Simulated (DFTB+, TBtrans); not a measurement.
# C₅ chain between two Pt chains: one junction, four ways to compute it

The conductance of a C₅ chain between two Pt chains at zero bias, for electrons of each energy, on one geometry, by PBE and DZP basis (SIESTA); PBE and SZP basis (SIESTA); GFN1-xTB (DFTB+); GFN2-xTB (DFTB+). SZ, SZP and DZP are atomic-orbital bases of growing size. Spin–orbit coupling is left out. Both spins are treated alike.

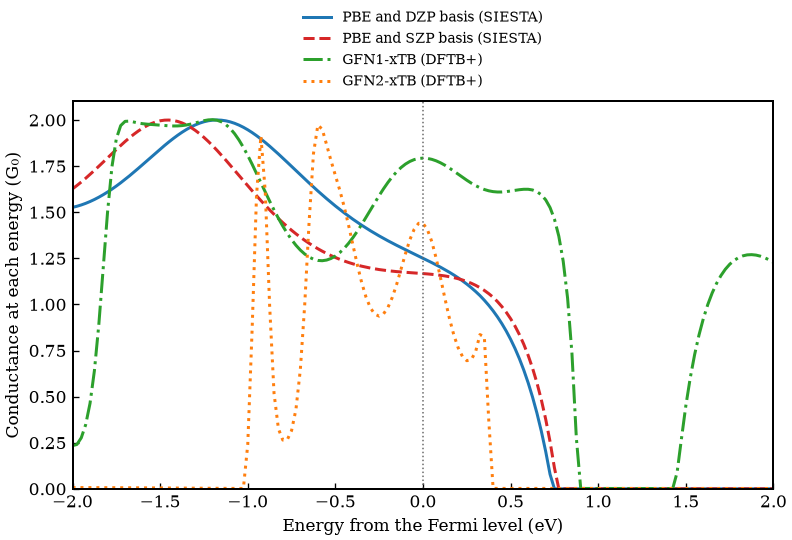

```
                       run  conductance at the Fermi level (G₀ = 2e²/h)
PBE and DZP basis (SIESTA)                                         1.25
PBE and SZP basis (SIESTA)                                         1.17
          GFN1-xTB (DFTB+)                                         1.79
          GFN2-xTB (DFTB+)                                         1.44
```

At the Fermi level the largest conductance, 1.79 G₀ (GFN1-xTB (DFTB+)), is 1.5 times the smallest, 1.17 G₀ (PBE and SZP basis (SIESTA)). The largest difference from the first one anywhere in the window is 2.0 G₀. Peaks and dips narrower than the step between energies can be missed or misdrawn.

Wall times in the study that this comes from, which may hold more runs than are used here (Pt12C5, 17 atoms, k-mesh 1×1×2, transverse mesh 1×1), on shared hosts:

| program | run | level | basis | hardware | wall time |
| --- | --- | --- | --- | --- | --- |
| TBtrans | transmission | PBE | DZP | 2 MPI ranks of Intel Xeon Platinum 8375C at 2.90GHz (Ice Lake) | 3.8 s |
| TBtrans | transmission | PBE | SZP | 2 MPI ranks of Intel Xeon Platinum 8375C at 2.90GHz (Ice Lake) | 1.9 s |
| DFTB+ | whole script | GFN1-xTB | – | 2 threads of Intel Xeon Platinum 8375C at 2.90GHz (Ice Lake) | 1.2 s |
| DFTB+ | whole script | GFN2-xTB | – | 2 threads of Intel Xeon Platinum 8375C at 2.90GHz (Ice Lake) | 1.2 s |

Each time is that of one step. Some steps read the files of earlier runs, which need not all be listed here.
